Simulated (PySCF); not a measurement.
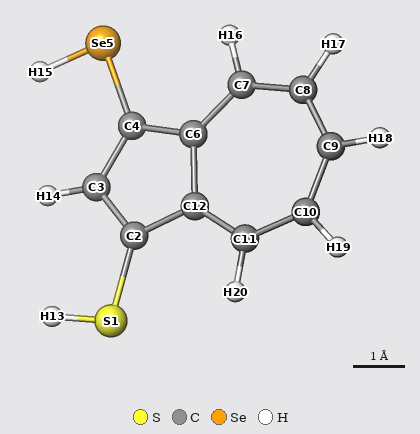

Figure 1. The structure as given in the input (ball-and-stick view, seen at a tilt; atoms are numbered from 1 in the order of the input).

# NMR shielding calculation, with input and output: C₁₀H₈SSe

- system: C₁₀H₈SSe
- method: GIAO PBE0/6-31G* NMR shielding, non-relativistic, gas phase (PySCF 2.14.0)

The geometry comes from this level: GFN2-xTB. Figures and captions count atoms from 1; the log counts them from 0 in places.

Input
```
{"job": {"xc": "PBE0", "basis": "6-31G*", "kind": "nmr", "pop": true}, "charge": 0, "multiplicity": 1}
S      2.551364    -2.394983     0.072376
C      1.706528    -0.857362    -0.048515
C      2.295699     0.385526    -0.264971
C      1.293757     1.355086    -0.296969
Se     1.553888     3.218717    -0.563491
C      0.045612     0.744958    -0.100866
C     -1.173142     1.386372    -0.070732
C     -2.436097     0.841144     0.118306
C     -2.780133    -0.488126     0.325320
C     -1.979049    -1.619166     0.397637
C     -0.597494    -1.715053     0.278910
C      0.315120    -0.706044     0.061993
H      3.765057    -1.879985    -0.104987
H      3.349961     0.567248    -0.387574
H      2.986636     3.097624    -0.693105
H     -1.128300     2.464504    -0.215046
H     -3.258996     1.544126     0.102993
H     -3.841493    -0.670596     0.449971
H     -2.499196    -2.552860     0.568793
H     -0.174870    -2.710453     0.366921
```

The first line tells a small driver script what to run in PySCF; the rest is the geometry in Å.

Run on 1 CPU thread, shared host.

Command:
```bash
OMP_NUM_THREADS=1 python <driver script> task.json out
```

Log
```
coarse grid: 85224 points
cycle   1  E = -3184.3223170883  dE =  1.525e+00  |g| = 3.834e-01  |ddm| = 5.279e+00
cycle   2  E = -3184.3301547802  dE = -7.838e-03  |g| = 3.591e-01  |ddm| = 1.054e+00
cycle   3  E = -3184.3650755363  dE = -3.492e-02  |g| = 9.100e-02  |ddm| = 6.726e-01
cycle   4  E = -3184.3671307503  dE = -2.055e-03  |g| = 3.571e-02  |ddm| = 1.615e-01
cycle   5  E = -3184.3674141620  dE = -2.834e-04  |g| = 1.459e-02  |ddm| = 5.441e-02
cycle   6  E = -3184.3674624322  dE = -4.827e-05  |g| = 7.151e-03  |ddm| = 2.595e-02
cycle   7  E = -3184.3674767316  dE = -1.430e-05  |g| = 1.880e-03  |ddm| = 1.001e-02
cycle   8  E = -3184.3674777931  dE = -1.061e-06  |g| = 4.534e-04  |ddm| = 2.974e-03
final grid: 179880 points
cycle   9  E = -3184.3675725793  dE =  1.815e-07  |g| = 9.423e-04  |ddm| = 2.942e-03
cycle  10  E = -3184.3675712678  dE =  1.312e-06  |g| = 2.229e-03  |ddm| = 3.907e-03
cycle  11  E = -3184.3675728446  dE = -1.577e-06  |g| = 2.259e-04  |ddm| = 2.836e-03
cycle  12  E = -3184.3675728592  dE = -1.459e-08  |g| = 2.961e-05  |ddm| = 2.788e-04
cycle  13  E = -3184.3675728594  dE = -2.474e-10  |g| = 7.464e-06  |ddm| = 4.548e-05
```

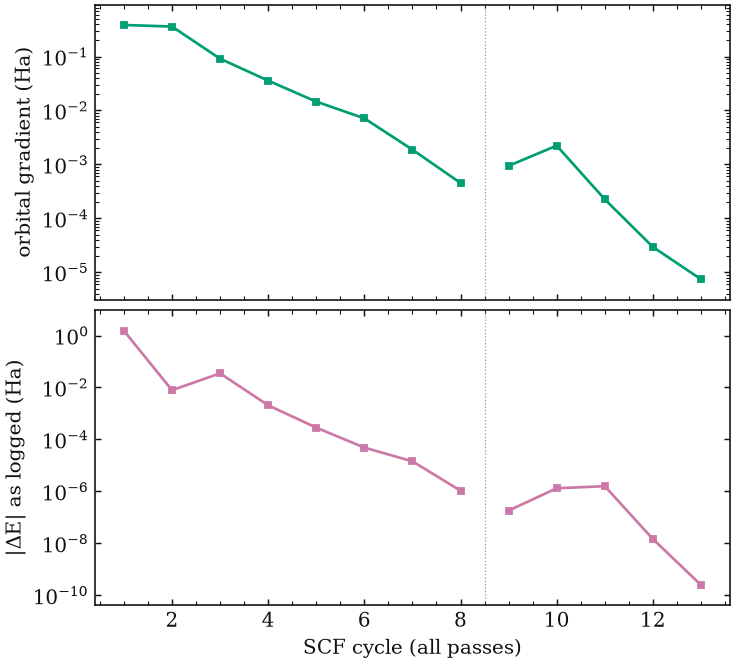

Figure 2. Convergence of the self-consistent field: orbital gradient and size of the energy change against the SCF cycle. The dotted line marks the change from a coarse to the final integration grid. The first 8 cycles use a coarse grid, the final grid takes over at cycle 9, and the field converges after 13 cycles in all.

```
converged SCF energy = -3184.3675728594

GIAO shielding tensors (ppm)
atom      isotropic    diamagn.    paramagn.     s11        s22        s33       span
  0 S      588.911    1057.624    -468.713    422.221    534.536    809.976    387.754
  1 C       82.100     265.938    -183.838     22.375     69.926    153.999    131.623
  2 C       66.279     265.599    -199.319     -5.463     68.793    135.508    140.971
  3 C       82.125     260.227    -178.103     25.018     71.902    149.454    124.436
  4 Se    1890.647    2997.978   -1107.331   1497.265   1783.034   2391.642    894.376
  5 C       67.452     255.498    -188.046     -9.081     48.273    163.164    172.245
  6 C       63.632     264.125    -200.493    -28.853     53.240    166.509    195.363
  7 C       81.522     255.661    -174.139     -7.192     79.247    172.511    179.703
  8 C       60.638     254.559    -193.921    -42.582     53.027    171.471    214.053
  9 C       81.416     255.551    -174.135     -6.879     78.425    172.702    179.581
 10 C       64.586     263.704    -199.119    -28.666     52.083    170.341    199.007
 11 C       68.972     254.630    -185.657     -8.200     50.127    164.990    173.190
 12 H       29.008      29.402      -0.395     20.350     29.586     37.088     16.738
 13 H       25.163      32.961      -7.799     18.870     24.734     31.885     13.014
 14 H       28.919      29.271      -0.352     18.261     27.455     41.041     22.780
 15 H       24.603      31.479      -6.877     17.639     23.176     32.993     15.353
 16 H       25.516      27.741      -2.225     20.369     26.659     29.518      9.149
 17 H       24.720      26.129      -1.409     20.175     25.267     28.717      8.541
 18 H       25.488      27.619      -2.131     20.352     26.796     29.317      8.965
 19 H       24.439      31.042      -6.602     17.980     23.414     31.924     13.944
```

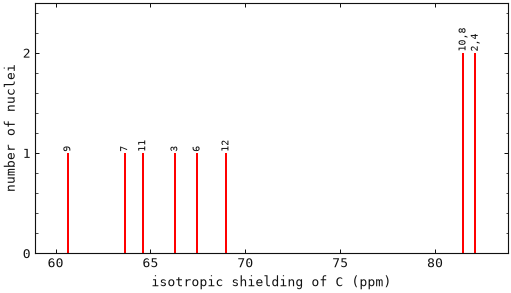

Figure 3. Isotropic shieldings of the carbon nuclei in this fixed geometry, labelled by atom number; shielding grows to the right, so chemical shift grows to the left. The least shielded is C9 (60.6 ppm), the most shielded C4 (82.1 ppm).

Summary

| quantity | value |
| --- | --- |
| outcome | converged |
| total energy | −3184.367573 hartree |
| HOMO | −5.00 eV |
| LUMO | −2.03 eV |
| dipole moment | 0.37 D |
| isotropic shielding, S | 588.9 ppm |
| isotropic shielding, C | 60.6 to 82.1 ppm |
| isotropic shielding, Se | 1890.6 ppm |
| isotropic shielding, H | 24.4 to 29.0 ppm |
| wall time | 72 s |
| peak memory | 1.1 GiB |

Remarks

Spin–orbit coupling is left out, which matters for the heavy atoms.

Hardware used: one thread of Intel Xeon at 2.8 GHz. The machine was shared with other jobs.
